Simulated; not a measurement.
## Computed against measured: atomisation enthalpy at 298 K

8 molecules with halogens; the atomisation enthalpy at 298 K in kJ/mol, computed less measured. Shapes, held fixed at every level: PBE0-D4/def2-TZVP. Flexible molecules stand in one conformer, not always the lowest. Thermal terms are harmonic and unscaled (PBE0-D4/def2-TZVP); the spin-orbit lowering of the free atoms is taken from their spectra. Programs: an electronic-structure code. Measured values: Active Thermochemical Tables, CRC Handbook of Chemistry and Physics, NIST-JANAF tables.

Levels: A = SPW92/def2-TZVPP; B = wB97X-V/def2-TZVPP; C = CCSD(T)/def2-TZVPP.

```
                         molecule  from tabulated heats     A    B     C
         S2F2 (Difluorodisulfane)                  1049  +352  -11  -106
         CHCl2F (SMILES FC(Cl)Cl)                  1541  +351   +4   -60
     PF5 (pentafluorophosphorane)                  2308  +509  -10  -108
     SeF6 (selenium hexafluoride)                  1820  +706  +50   -38
   C2HF3O2 (trifluoroacetic acid)                  3420  +815   +6  -123
Si(CH3)F3 (methyltrifluorosilane)                  3292  +489  +30   -45
     C4H8Cl2 (1,3-dichlorobutane)                  5049  +750   -1  -133
           C4H9Br (1-bromobutane)                  5048  +705   -4  -115
```

(1) Sum up the errors.

## Answers

(1) 
```csv
level,kind,mean error,mean absolute error,worst case
SPW92/def2-TZVPP,LDA,+584.6,584.6,C2HF3O2
wB97X-V/def2-TZVPP,range-separated hybrid,+8.0,14.5,SeF6
CCSD(T)/def2-TZVPP,coupled cluster or CI,-91.0,91.0,C4H8Cl2
```

On this set wB97X-V/def2-TZVPP has the smallest mean absolute error and SPW92/def2-TZVPP the largest. SPW92/def2-TZVPP is too high in 8 of 8; CCSD(T)/def2-TZVPP is too low in 8 of 8. The heats of PF5, SeF6, C2HF3O2, C4H8Cl2, C4H9Br come from older tables and can be uncertain by 10 kJ/mol or more. The tabulated values of S2F2, Si(CH3)F3 are in doubt (older tables, estimates, or at odds with other calculations) and kept here. Over the 6 molecules whose values aren't doubted the mean absolute errors are A 639.3; B 12.5; C 96.2. Correlated wave functions converge slowly with the basis. Relativity is left out for Br, Se. Outer-core shells of Br, Se are correlated, in sets that cover them unevenly. The set is small.

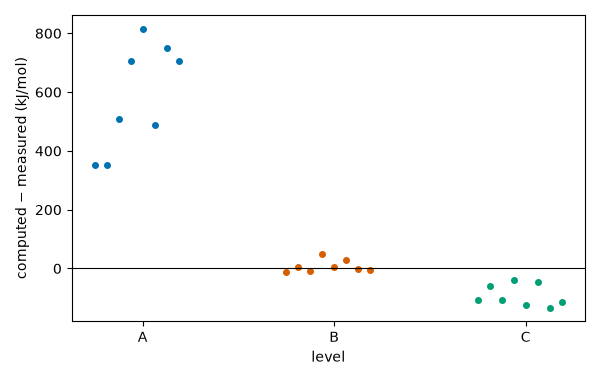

Errors of each level, one point a molecule.

Run times: 32 timed runs behind this (inputs of 4 to 14 atoms) took 0.45 s to 3.3 min of wall time each (median 8.3 s), on 2 to 4 threads of various AMD EPYC and Arm Neoverse processors (where recorded), plus one NVIDIA H100 GPU for 10 of the runs. Of these: wB97X-V/def2-TZVPP single point (8 runs), 2.4 to 12 s each on 2 to 4 threads, plus one NVIDIA H100 GPU for 2 of the runs; CCSD(T)/def2-TZVPP single point (8 runs), 3.7 s to 3.3 min each on 2 to 4 threads, plus one NVIDIA H100 GPU for 3 of the runs; PBE0-D4/def2-TZVP vibrational analysis (8 runs), 10 s to 2.3 min each on 2 to 4 threads, plus one NVIDIA H100 GPU for 3 of the runs. Each time covers all that its run computed. Some hosts and some GPUs were shared, so the times are rough. The program was a development build.
